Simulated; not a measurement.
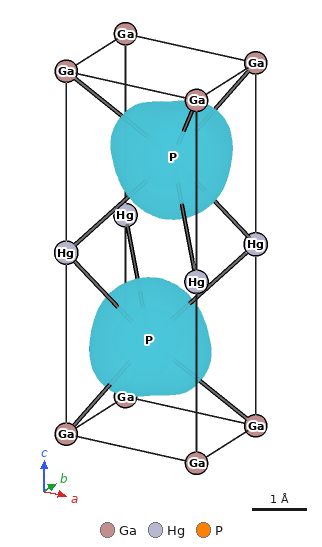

Figure. GaHgP2. Isosurface of the electron localisation function at 0.7 (cyan), seen slightly off an axis. Core shells and regions of very low density are left out. Sticks mark near contacts.

Space group P-3m1; a structure generated by program, which may or may not match a known phase; computed without spin polarisation.

Method: DFT PBE, scalar-relativistic, plane waves, PAW.

Core electrons are frozen (PAW), and the valence fields are smoothed inside the atomic spheres.

**Where are the electrons localised?**

The ELF exceeds this value in two regions wrapped around P (the valence shell of each), counted in one cell of 4 atoms. Regions shared between cells count once.

Values along some short contacts:
Ga–P (2.56 Å): the ELF peaks at about 0.85 in the valence shell of P, 0.8 Å from its nucleus, and is about 0.65 at the midpoint. Hg–P (2.84 Å): the ELF peaks at about 0.85 in the valence shell of P, 0.8 Å from its nucleus, and drops to about 0.25 between the two atoms.

Run time: the PBE cell relaxation behind this (4 atoms in its input) needed 86 s of wall time on one thread of Intel Xeon at 2.7 GHz, with a peak memory of 0.54 GiB. The host was shared with other jobs. The program was a development build.
